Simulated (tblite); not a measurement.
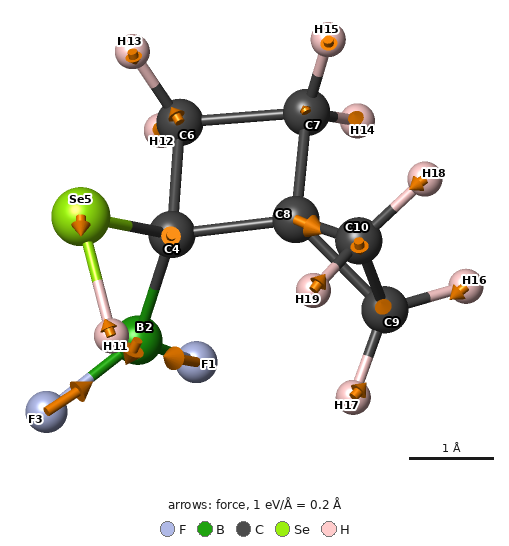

Starting geometry of C6H9BF2Se with the computed forces as orange arrows. Style: ball-and-stick. Shown from a free direction.

These are results of tblite, GFN2-xTB geometry optimisation, gas phase, not measurements. 

Question: What follows when this structure is relaxed?

Answer: It isn't relaxed: the largest force vector, on F1, is 3.65 eV/Å. The final displacements follow the starting forces only in part (cosine between the two patterns 0.49). Over 120 geometry steps the energy falls by 1.155 eV. The atom that moves furthest after the best rigid fit is F1 (1.62 Å). By element the largest moves are F 1.62 Å, Se 0.28 Å, H 0.20 Å, C 0.18 Å, B 0.05 Å. Near-neighbour distances that change, for instance: B2–F3 1.442 → 1.322 Å, Se5–H11 1.543 → 1.449 Å, C4–Se5 1.962 → 2.042 Å, C9–C10 1.547 → 1.500 Å. Bond angles that change, for instance: B2–C4–Se5 114.2° → 98.9°, H18–C10–H19 123.1° → 113.9°, B2–C4–C8 115.4° → 122.9°. Groups turn about B2–C4 by about 80°. Cost: 1.8 s on 1 thread of Arm Neoverse N1 (shared host).
